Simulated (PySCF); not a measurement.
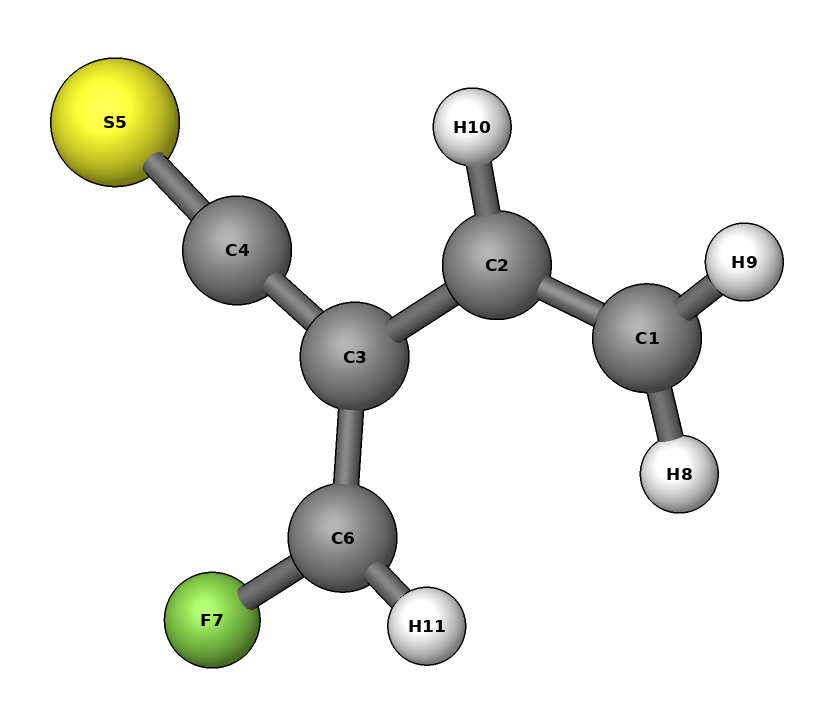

The questions are on Mulliken spin populations. State: neutral, doublet. Computed geometry: GFN2-xTB optimisation. No frequency run is at hand to confirm it as a minimum. Method: UKS B3LYP, pcH-1 on C F H S, non-relativistic (PySCF 2.14.0).

> Which atom carries the largest spin population?

C6 (0.62 e).

> Which atom has the lowest spin population?

C3 (−0.19 e); a negative value comes from spin polarisation.

Give the Mulliken spin populations atom by atom.

```csv
atom,value (e)
C1,−0.06
C2,0.05
C3,−0.19
C4,0.38
S5,0.19
C6,0.62
F7,0.04
H8,0.00
H9,0.00
H10,0.00
H11,−0.03
```

The run warned: orbitally degenerate or nearly so: second-order g, spin-orbit hyperfine and D do not apply.

Mulliken values depend strongly on the basis set.

Cost: the PySCF run behind this (11 atoms in its input) took 27 s of wall time on one thread of Intel Xeon 6975P-C, with a peak memory of 0.88 GiB. The host was shared with other jobs, which can slow a run.
